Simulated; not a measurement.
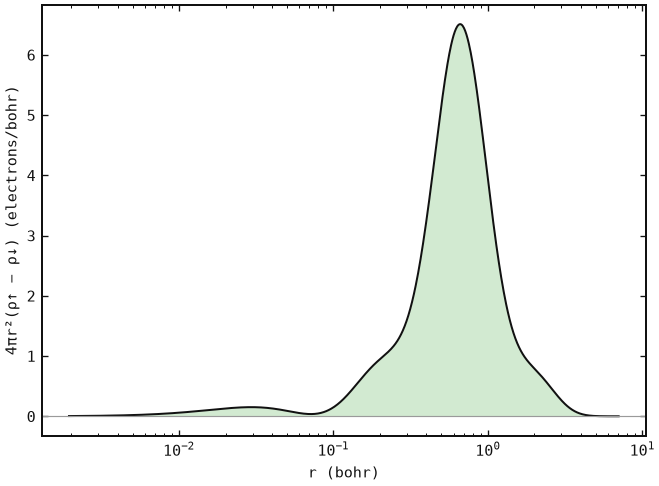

The iron ion Fe⁴⁺ in the configuration [Ne] 3s1 3p6 3d4 4p1 (high spin). The calculation used the in-house radial solver at this level: scalar-relativistic Kohn-Sham, r2SCAN, spin-polarised, spherical densities, finite nucleus.

```
Z 26
configuration [Ne] 3s1 3p6 3d4 4p1 4s0 4d0
relativity scalar-relativistic
functional r2scan,r2scan
spin polarised
nucleus finite rms 3.7377 fm
c 137.035999084
```

Launched within a batch that task.json describes:
```bash
python run_ks.py task.json out
```

The plot shows the radial spin density.

### Read the plot.

The curve integrates to 6 unpaired electrons, held by 3s (+1), 3d (+4) and 4p (+1). Its largest value, 6.51 electrons/bohr, lies near r = 0.66 bohr. Regions of the opposite sign are negligible.

Cost: the run behind this took 0.18 s (wall time) on one thread (processor not recorded).
